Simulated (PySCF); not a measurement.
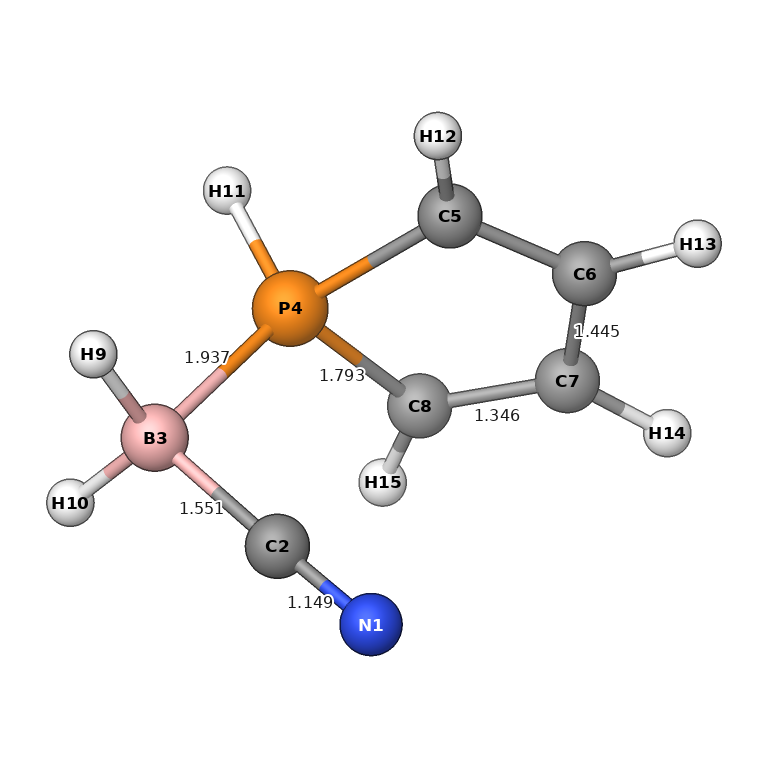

The numbers beside the sticks are distances in Å. Sticks don't show bond order. The geometry was computed by an optimisation with GFN2-xTB. No frequency run is at hand to confirm it as a minimum.

Q: Assign a bond order to each marked bond.

A: N1–C2 triple; C2–B3 single; B3–P4 single; P4–C8 single; C6–C7 single; C7–C8 double. This is one Lewis structure.

Q: Give the structure as SMILES.

A: N#C[BH2-][PH+]1C=CC=C1

The B3LYP/pcJ-1 indirect spin-spin coupling run behind this (15 atoms in its input) took 4.4 min (wall time) on one thread (processor not recorded).
